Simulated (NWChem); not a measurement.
## GeBrF₂: energy and gradient calculation (part 1 of 3)

The run: energy and gradient calculation of GeBrF₂, multiplicity 2, SMILES [F][Ge]([F])[Br]. Method and program: HF/3-21G, UHF (NWChem 7.3.0).

The geometry comes from this level: PBE0-D4/def2-TZVP.

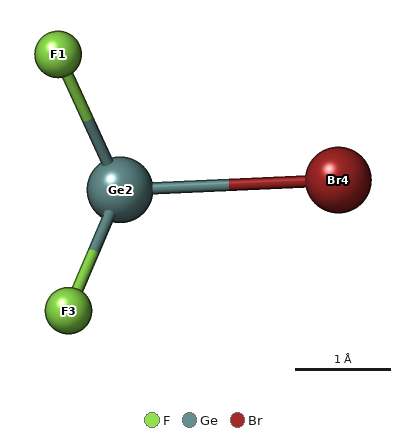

Figure 1. The input geometry (ball-and-stick view, seen at a tilt; atoms are numbered from 1 in the order of the input). Sticks mark near contacts. Bond lengths as drawn: Br–Ge 2.30 Å and F–Ge 1.73 Å.

Input file
```
start a
title "BrF2Ge"
memory total 2200 mb

geometry units au noautosym nocenter noautoz
 F    2.02106209   1.50894631   1.88726948
 Ge  -0.44956585  -0.34770961   0.83828251
 F    1.02744409  -2.99616077  -0.36830762
 Br  -2.49387157   1.72135153  -2.39560581
end

basis "ao basis" spherical bse
 F library 3-21G
 Ge library 3-21G
 Br library 3-21G
end

scf
 nopen 1
 uhf
 thresh 1e-08
 maxiter 80
end

task scf gradient
```

Hardware: 1 thread of AMD EPYC (Zen 5), 16 GiB of memory available, shared host.

Launched with:
```bash
nwchem a.nw > a.out
```

The program's output
```
Northwest Computational Chemistry Package (NWChem) 7.3.0
             --------------------------------------------------------

           Job information
           ---------------

    nwchem branch   = 7.3.0
    use scalapack   = T
    input           = a.nw
    prefix          = a.
    data base       = ./a.db
    status          = startup
    nproc           =        1

           Memory information
           ------------------

    heap     =     72089594 doubles =      550.0 Mbytes
    stack    =     72089599 doubles =      550.0 Mbytes
    global   =    144179200 doubles =     1100.0 Mbytes (distinct from heap & stack)
    total    =    288358393 doubles =     2200.0 Mbytes
    verify   = yes
    hardfail = no

           Directory information
           ---------------------

  0 permanent = .
  0 scratch   = .

                                NWChem Input Module
                                -------------------

                                      BrF2Ge
                                      ------

                             Geometry "geometry" -> ""
                             -------------------------

 Output coordinates in a.u. (scale by  1.000000000 to convert to a.u.)

  No.       Tag          Charge          X              Y              Z
 ---- ---------------- ---------- -------------- -------------- --------------
    1 F                    9.0000     2.02106209     1.50894631     1.88726948
    2 Ge                  32.0000    -0.44956585    -0.34770961     0.83828251
    3 F                    9.0000     1.02744409    -2.99616077    -0.36830762
    4 Br                  35.0000    -2.49387157     1.72135153    -2.39560581

      Atomic Mass
      -----------

      F                 18.998400
      Ge                73.921900
      Br                79.916500

 Effective nuclear repulsion energy (a.u.)     550.9426007324

            Nuclear Dipole moment (a.u.)
            ----------------------------
        X                 Y               Z
 ---------------- ---------------- ----------------
   -74.2350565300    35.7356658900   -43.3505062900

            XYZ format geometry
            -------------------
     4
 geometry
 F                     1.06950008     0.79850006     0.99870007
 Ge                   -0.23790002    -0.18400001     0.44360003
 F                     0.54370004    -1.58550011    -0.19490001
 Br                   -1.31970010     0.91090007    -1.26770009

 ==============================================================================
                                internuclear distances
 ------------------------------------------------------------------------------
       center one      |      center two      | atomic units |       a.u.
 ------------------------------------------------------------------------------
    2 Ge               |   1 F                |     3.26367  |     3.26367
    3 F                |   2 Ge               |     3.26370  |     3.26370
    4 Br               |   2 Ge               |     4.34951  |     4.34951
 ------------------------------------------------------------------------------
                         number of included internuclear distances:          3
 ==============================================================================

 ==============================================================================
                                 internuclear angles
 ------------------------------------------------------------------------------
        center 1       |       center 2       |       center 3       |  degrees
 ------------------------------------------------------------------------------
    1 F                |   2 Ge               |   3 F                |   103.76
    1 F                |   2 Ge               |   4 Br               |   108.91
    3 F                |   2 Ge               |   4 Br               |   108.90
 ------------------------------------------------------------------------------
                            number of included internuclear angles:          3
 ==============================================================================

                      Basis "ao basis" -> "" (spherical)
                      -----
  [basis functions not shown]

 Summary of "ao basis" -> "" (spherical)
 ------------------------------------------------------------------------------
       Tag                 Description            Shells   Functions and Types
 ---------------- ------------------------------  ------  ---------------------
 F                           3-21G                   5        9   3s2p
 Ge                          3-21G                  10       22   5s4p1d
 Br                          3-21G                  10       22   5s4p1d

                                 NWChem SCF Module
                                 -----------------

                                      BrF2Ge

  ao basis        = "ao basis"
  functions       =    62
  atoms           =     4
  alpha electrons =    43
  beta  electrons =    42
  charge          =   0.00
  wavefunction    = UHF
  input vectors   = atomic
  output vectors  = ./a.movecs
  use symmetry    = F
  symmetry adapt  = F

 Summary of "ao basis" -> "ao basis" (spherical)
 ------------------------------------------------------------------------------
       Tag                 Description            Shells   Functions and Types
 ---------------- ------------------------------  ------  ---------------------
 F                           3-21G                   5        9   3s2p
 Ge                          3-21G                  10       22   5s4p1d
 Br                          3-21G                  10       22   5s4p1d

 Forming initial guess at       0.0s

      Superposition of Atomic Density Guess
      -------------------------------------

 Sum of atomic energies:       -4823.03790821

      Non-variational initial energy
      ------------------------------

 Total energy =   -4823.271868
 1-e energy   =   -7833.026614
 2-e energy   =    2458.812146
 HOMO         =      -0.195907
 LUMO         =       0.109726

 Starting SCF solution at       0.1s

 ----------------------------------------------
         Quadratically convergent UHF

 Convergence threshold     :          1.000E-08
 Maximum no. of iterations :           80
 Integral*density screening:          1.000E-10
 ----------------------------------------------

              iter       energy          gnorm     gmax       time
             ----- ------------------- --------- --------- --------
                 1    -4823.2088888684  8.19D-01  1.77D-01      0.2
                 2    -4823.2895683599  2.21D-01  5.18D-02      0.5
                 3    -4823.2984571653  1.98D-02  5.01D-03      0.9
                 4    -4823.2986438950  2.88D-04  7.84D-05      1.5
                 5    -4823.2986439265  7.78D-08  3.14D-08      2.6
                 6    -4823.2986439265  6.54D-10  2.71D-10      3.2

       Final UHF  results
       ------------------

         Total SCF energy =  -4823.298643926461
      One electron energy =  -7829.676193103041
      Two electron energy =   2455.434948444179
 Nuclear repulsion energy =    550.942600732400

                       Sz =      0.5000
                 Sz(Sz+1) =      0.7500
                      S^2 =      0.7587

        Time for solution =      3.1s

          Final alpha eigenvalues
          -----------------------

              1
    1 -486.7973
    2 -402.8341
    3  -64.8057
    4  -57.9948
    5  -57.9921
    6  -57.9920
    7  -52.0556
    8  -46.0684
    9  -46.0665
   10  -46.0661
   11  -26.1471
   12  -26.1466
   13   -9.8023
   14   -7.3850
   15   -7.3737
   16   -7.3732
   17   -7.2770
   18   -5.2318
   19   -5.2275
   20   -5.2260
   21   -3.1114
   22   -3.1078
   23   -3.1076
   24   -3.0976
   25   -3.0976
   26   -1.6968
   27   -1.6881
   28   -1.6772
   29   -1.6760
   30   -1.6737
   31   -1.5602
   32   -1.5322
   33   -1.0470
   34   -0.7687
   35   -0.6670
   36   -0.6566
   37   -0.6492
   38   -0.6227
   39   -0.6096
   40   -0.5527
   41   -0.4569
   42   -0.4484
   43   -0.3930
   44    0.1237
   45    0.1374
   46    0.1703
   47    0.3361
   48    0.3733
   49    0.4837
   50    0.4884
   51    0.8169
   52    0.8438
   53    0.8501

          Final beta eigenvalues
          ----------------------

              1
    1 -486.7962
    2 -402.8317
    3  -64.8049
    4  -57.9921
    5  -57.9915
    6  -57.9909
    7  -52.0528
    8  -46.0657
    9  -46.0649
   10  -46.0640
   11  -26.1426
   12  -26.1422
   13   -9.8000
   14   -7.3789
   15   -7.3723
   16   -7.3718
   17   -7.2692
   18   -5.2264
   19   -5.2235
   20   -5.2198
   21   -3.1090
   22   -3.1057
   23   -3.1057
   24   -3.0969
   25   -3.0969
   26   -1.6928
   27   -1.6838
   28   -1.6728
   29   -1.6724
   30   -1.6698
   31   -1.5467
   32   -1.5192
   33   -1.0251
   34   -0.7318
   35   -0.6450
   36   -0.6393
   37   -0.6307
   38   -0.6108
   39   -0.6016
   40   -0.5029
   41   -0.4425
   42   -0.4424
   43   -0.0393
   44    0.1529
   45    0.1725
   46    0.1917
   47    0.3633
   48    0.4064
   49    0.4994
   50    0.5116
   51    0.8269
   52    0.8512
   53    0.8533

                    UHF Final Alpha Molecular Orbital Analysis
                    ------------------------------------------

 Vector   33  Occ=1.000000D+00  E=-1.046966D+00
              MO Center= -1.2D+00,  7.8D-01, -1.1D+00, r^2= 1.2D+00
   Bfn.  Coefficient  Atom+Function         Bfn.  Coefficient  Atom+Function
  ----- ------------  ---------------      ----- ------------  ---------------
    54      0.654726  4 Br s                 50      0.394424  4 Br s
    46     -0.385469  4 Br s

 Vector   34  Occ=1.000000D+00  E=-7.687205D-01
              MO Center=  3.1D-01, -2.4D-01,  3.1D-01, r^2= 2.9D+00
   Bfn.  Coefficient  Atom+Function         Bfn.  Coefficient  Atom+Function
  ----- ------------  ---------------      ----- ------------  ---------------
    19      0.458545  2 Ge s                 15     -0.216702  2 Ge s
    39      0.213767  3 F  py                 7     -0.205982  1 F  px
     3     -0.194411  1 F  px                35      0.194652  3 F  py
     6     -0.181660  1 F  s                 37     -0.181638  3 F  s
    54     -0.175527  4 Br s                  8     -0.168097  1 F  py

 Vector   35  Occ=1.000000D+00  E=-6.669617D-01
              MO Center=  7.4D-01, -3.7D-01,  3.9D-01, r^2= 2.4D+00
   Bfn.  Coefficient  Atom+Function         Bfn.  Coefficient  Atom+Function
  ----- ------------  ---------------      ----- ------------  ---------------
     7      0.372725  1 F  px                 3      0.337545  1 F  px
    38     -0.320952  3 F  px                34     -0.289389  3 F  px
    21     -0.226977  2 Ge py                39      0.152820  3 F  py

 Vector   36  Occ=1.000000D+00  E=-6.566400D-01
              MO Center=  6.8D-01, -3.5D-01,  3.8D-01, r^2= 2.5D+00
   Bfn.  Coefficient  Atom+Function         Bfn.  Coefficient  Atom+Function
  ----- ------------  ---------------      ----- ------------  ---------------
     9      0.375314  1 F  pz                 5      0.338582  1 F  pz
    40      0.285361  3 F  pz                36      0.258734  3 F  pz
    39     -0.229549  3 F  py                35     -0.207038  3 F  py

 Vector   37  Occ=1.000000D+00  E=-6.491833D-01
              MO Center=  5.7D-01, -3.0D-01,  3.1D-01, r^2= 2.8D+00
   Bfn.  Coefficient  Atom+Function         Bfn.  Coefficient  Atom+Function
  ----- ------------  ---------------      ----- ------------  ---------------
     8      0.336327  1 F  py                 4      0.299888  1 F  py
    38     -0.297709  3 F  px                34     -0.258449  3 F  px
    40     -0.216540  3 F  pz                 7     -0.195670  1 F  px
    36     -0.195497  3 F  pz                54     -0.185767  4 Br s
     3     -0.167252  1 F  px                20     -0.154252  2 Ge px

 Vector   38  Occ=1.000000D+00  E=-6.226724D-01
              MO Center=  7.9D-01, -3.9D-01,  4.0D-01, r^2= 2.3D+00
   Bfn.  Coefficient  Atom+Function         Bfn.  Coefficient  Atom+Function
  ----- ------------  ---------------      ----- ------------  ---------------
     9      0.392426  1 F  pz                40     -0.381373  3 F  pz
     5      0.335811  1 F  pz                36     -0.325399  3 F  pz
    39      0.213466  3 F  py                 8     -0.191079  1 F  py
    35      0.183536  3 F  py                 4     -0.162466  1 F  py

 Vector   39  Occ=1.000000D+00  E=-6.096186D-01
              MO Center=  7.8D-01, -3.9D-01,  4.0D-01, r^2= 2.4D+00
   Bfn.  Coefficient  Atom+Function         Bfn.  Coefficient  Atom+Function
  ----- ------------  ---------------      ----- ------------  ---------------
     8      0.378786  1 F  py                 4      0.327394  1 F  py
    39      0.321021  3 F  py                35      0.275255  3 F  py
    38      0.243697  3 F  px                34      0.215301  3 F  px
     9      0.190699  1 F  pz                 5      0.164227  1 F  pz
    40      0.159684  3 F  pz

 Vector   40  Occ=1.000000D+00  E=-5.527291D-01
              MO Center= -5.1D-01,  2.9D-01, -3.8D-01, r^2= 3.9D+00
   Bfn.  Coefficient  Atom+Function         Bfn.  Coefficient  Atom+Function
  ----- ------------  ---------------      ----- ------------  ---------------
    57      0.296801  4 Br pz                53      0.276680  4 Br pz
    20     -0.265760  2 Ge px                 7      0.254486  1 F  px
    38      0.229364  3 F  px                 3      0.214955  1 F  px
    34      0.191848  3 F  px                49     -0.187195  4 Br pz
    23      0.181318  2 Ge s                 19      0.175129  2 Ge s

 Vector   41  Occ=1.000000D+00  E=-4.569405D-01
              MO Center= -1.2D+00,  7.9D-01, -1.1D+00, r^2= 2.1D+00
   Bfn.  Coefficient  Atom+Function         Bfn.  Coefficient  Atom+Function
  ----- ------------  ---------------      ----- ------------  ---------------
    55      0.557710  4 Br px                51      0.469129  4 Br px
    47     -0.316970  4 Br px

 Vector   42  Occ=1.000000D+00  E=-4.484354D-01
              MO Center= -1.3D+00,  8.7D-01, -1.2D+00, r^2= 1.7D+00
   Bfn.  Coefficient  Atom+Function         Bfn.  Coefficient  Atom+Function
  ----- ------------  ---------------      ----- ------------  ---------------
    56      0.526223  4 Br py                52      0.444896  4 Br py
    48     -0.299839  4 Br py                57      0.263341  4 Br pz
    53      0.222642  4 Br pz                49     -0.150051  4 Br pz

 Vector   43  Occ=1.000000D+00  E=-3.930232D-01
              MO Center= -7.4D-01,  1.2D-01,  5.4D-02, r^2= 3.7D+00
   Bfn.  Coefficient  Atom+Function         Bfn.  Coefficient  Atom+Function
  ----- ------------  ---------------      ----- ------------  ---------------
    23      0.479729  2 Ge s                 57     -0.411677  4 Br pz
    22      0.301358  2 Ge pz                53     -0.302557  4 Br pz
    19      0.236077  2 Ge s                 20     -0.225935  2 Ge px
    49      0.204717  4 Br pz                56      0.190936  4 Br py
    15     -0.165091  2 Ge s

 Vector   44  Occ=0.000000D+00  E= 1.237051D-01
              MO Center= -3.6D-01, -1.8D-02,  1.7D-01, r^2= 4.1D+00
   Bfn.  Coefficient  Atom+Function         Bfn.  Coefficient  Atom+Function
  ----- ------------  ---------------      ----- ------------  ---------------
    26      0.806336  2 Ge pz                54      0.661871  4 Br s
    57      0.482217  4 Br pz                25     -0.466487  2 Ge py
    23     -0.396492  2 Ge s                 55      0.387188  4 Br px
    22      0.343352  2 Ge pz                56     -0.326136  4 Br py
    24      0.276090  2 Ge px                19     -0.262276  2 Ge s
```

The NWChem run behind this (4 atoms in its input) took 4.8 s of wall time on one thread of AMD EPYC 9R45 (Zen 5). The machine was shared, so the time is rough.
